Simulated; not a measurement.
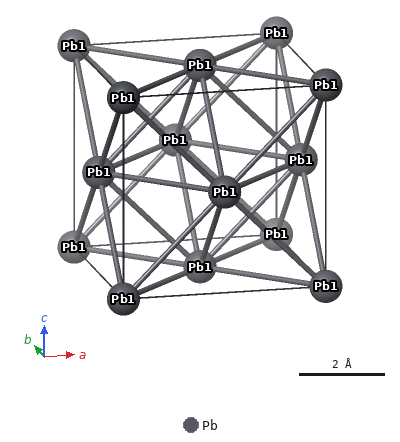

Fig. 1: The structure as given in the input (ball-and-stick view of the cell 4 times as large as that of the calculation, set on its symmetry axes, seen at an oblique angle; atoms are numbered from 1 in the order of the input). An atom can appear more than once, as a periodic image. Near neighbours in the periodic cell (some may lie outside the picture): Pb has 12 Pb at 3.50 Å.

Run report: Pb, single-point calculation

- system: Pb (Fm-3m, 1 atom in the cell)
- method: DFT, PBEsol, plane waves, PAW, no spin polarisation

Figures and captions count atoms from 1; the log counts them from 0 in places.

### The input
```yaml
crystal:
  lattice:
    - [0.0, 2.4749988096, 2.4749988096]
    - [2.4749988096, 0.0, 2.4749988096]
    - [2.4749988096, 2.4749988096, 0.0]
  atoms:
    - { symbol: Pb, position: [0.0, 0.0, 0.0] }
basis:
  ecutwfc: 420
  ecutrho_ratio: 4
kpoints:
  mp_grid: { grid: [6, 6, 6] }
hamiltonian:
  xc: pbesol
scf:
  occupations: { method: gaussian, width: 0.05 }
output:
  forces: true
  stress: true
```

Run on 4 threads of Arm Neoverse V1, 24 GiB of memory available, shared host.

Command:
```bash
dft run input.yaml --threads 4 --pin off --max-ram 9216MiB --backend cpu --events-out ev --progress --plain --runs-dir out
```

### Output
```
Engine: dft, aarch64-unknown-linux-gnu
Pseudopotentials: kind: paw
Pseudopotential: Pb, paw, valence charge 14, recommended cutoff 420 eV (normal), Pb.paw
Functional definition: PBEsol
  exchange = pbesol_x
  correlation = pbesol_c
Crystal: 1 atoms, lattice volume = 30.322 Å³
Basis set: ecut = 420 eV, 609 PW (Γ), exchange–correlation on 48×48×48 points (8 copies of the dense FFT grid, shifted against one another)
Bands: 11, of which v1, the nominal top of the filled ones, is band 7 counted from 1 (6 counted from 0)
Symmetry: 48 space group operations
Space group: Fm-3m (ITA 225), of the structure as read, at distance tolerance 3.1e-5 Å
k-points: 16 of 216
Non-local potential: Pb, projectors of the file, l = 0: 2, l = 1: 2, l = 2: 2, l = 3: 2
PAW form: soft (Blöchl's): semilocal exchange-correlation on the pseudo side does not see the compensation charge
PAW frozen core: Pb, regenerated for the run's functional, and the local potential with it (the file was generated under x = pbe(κ = 0.804, μ = 0.2195149727645171), c = pbe(β = 0.06672455060314922))
PAW one-centre angular grid: Pb, 590 points (default); XC on 64 Gauss nodes
Initial density: superposition of atomic densities (neutral atoms: chi_scale 0, normalization atom), corrected by the library's trained network
Initial wavefunctions: pseudopotential atomic-orbital guess
Functional: x = pbesol(κ = 0.804, μ = 0.12345679012345678), c = pbesol(β = 0.046)
SCF iter   1: F=—  HF=-11754.842828 eV  |F-HF|=—  |Δ(HF+E_count)|=         —  Δρ=2.65e-3  dr2=1.98e-3  ethr=1.77e-3  ⟨swp⟩=5.8  Hψ=1165  notcnv=0
preconditioner: auto → none  [insulator: Δε(μ)=0.201 eV  Ē_g=19.845 eV  σ=0.050 eV  W_gap=0.87  n_scr=8 (ndim 8)  ℏωp=25.2 eV  f_vac=0.000  D(μ)=1.29/eV (n_scr^D=14)  ε∞_Penn≈2.6]
SCF iter   2: F=—  HF=-11754.842066 eV  |F-HF|=—  |Δ(HF+E_count)|=   7.62e-4  Δρ=1.11e-3  dr2=3.89e-4  ethr=1.41e-5  ⟨swp⟩=1.8  Hψ=344  notcnv=0  defer=1
SCF iter   3: F=—  HF=-11754.842037 eV  |F-HF|=—  |Δ(HF+E_count)|=   2.95e-5  Δρ=1.40e-4  dr2=7.01e-6  ethr=2.78e-6  ⟨swp⟩=2.0  Hψ=268  notcnv=0  defer=1
SCF iter   4: F=—  HF=-11754.842042 eV  |F-HF|=—  |Δ(HF+E_count)|=   4.95e-6  Δρ=1.70e-4  dr2=8.23e-6  ethr=5.01e-8  ⟨swp⟩=2.0  Hψ=283  notcnv=0  defer=1
iter 5 did not close the SCF: its close was put off for the readings that it lacked (scf_convergence_deferred on its scf_iter line)
SCF iter   5: F=-11754.842037 eV  HF=-11754.842037 eV  |F-HF|=6.00e-10  |Δ(HF+E_count)|=   4.44e-6  Δρ=3.07e-6  dr2=1.29e-9  ethr=5.01e-8  ⟨swp⟩=2.0  Hψ=277  notcnv=0  defer=1
SCF iter   6: F=-11754.842037 eV  HF=-11754.842037 eV  |F-HF|=1.86e-10  |Δ(HF+E_count)|=   4.41e-9  Δρ=6.38e-7  dr2=1.79e-10  ethr=9.22e-12  ⟨swp⟩=1.6  Hψ=586  notcnv=0
SCF 1 converged in 6 iterations: F = -11754.842037 eV  dr2 = 1.79e-10
  greatest PAW one-centre occupation: 0.978 electrons in one spin orbital (limit 2), on the Pb atom at site 0 (counted from 0), in its partial waves of l = 2
SCF converged after 6 iterations
Free energy (F): -11754.842037 eV
Harris-Foulkes:  -11754.842037 eV  (|F-HF|=1.86e-10)
Internal energy: -11754.840420 eV  (E = F + TS)
E sigma→0 (E₀):  -11754.841228 eV
Entropy (-TS):   -0.001618 eV (-1.618 meV/atom)
Fermi energy:    10.945809 eV
--- Per-component energies (eV) ---
  E_band       = -38.157016
  E_kinetic    = 289.350532
  E_local      = -1017.220920  (includes V_loc(G=0)·N_el)
  E_nonlocal   = 351.607055
  E_hartree    = 403.138051
  E_xc         = -219.172385
  E_vxc        = -132.950984  (∫ρ·V_xc dr)
  E_paw        = -10255.533973  (= ΣΔE_a)
  E_vpaw       = -335.218324  (= ΣTr[D̂ρ^β])
  E_aug_tail   = 0.000049  (compensation charges beyond the density's cutoff)
  E_ewald      = -1307.070945
  E_core_change = 0.062117  (= ΣΔE_core)
  E_smearing   = -0.001618  (= −TS)
  E_closure    = 0.000000  (closes the sum)
  Σ components = -11754.842037   (vs F -11754.842037, Δ=0.00e0)
--- Forces (eV/Å), atoms counted from 1 ---
  atom   1  Pb     0.00000000     0.00000000    -0.00000000
  max |Σ_I F_I| component: 5.14e-32 eV/Å
--- Stress (GPa, compression-positive) ---
        0.365284       0.000000      -0.000000
        0.000000       0.365284       0.000000
        0.000000      -0.000000       0.365284
  P = ⅓ Tr σ = 0.3653 GPa (3.653 kbar)
```

### Summary

```tsv
quantity	value
outcome	converged
space group (tolerance 0.01 Å)	Fm-3m (225)
electrons treated	14
free energy	−11754.8420 eV
Fermi energy	10.946 eV
pressure	0.37 GPa
largest force (length of the vector)	under 0.001 eV/Å
peak memory	0.22 GiB
```

Settings chosen away from the usual ones: kpoints.mp_grid.grid = [6, 6, 6]. These settings are looser than, or depart from, a standard set-up, so the numbers are not reference values for this system. Spin–orbit coupling is left out, which matters for Pb.

Time and hardware: the run behind this took 0.32 s of wall time on 4 threads of Arm Neoverse V1. The machine was shared, and the program was a development build.
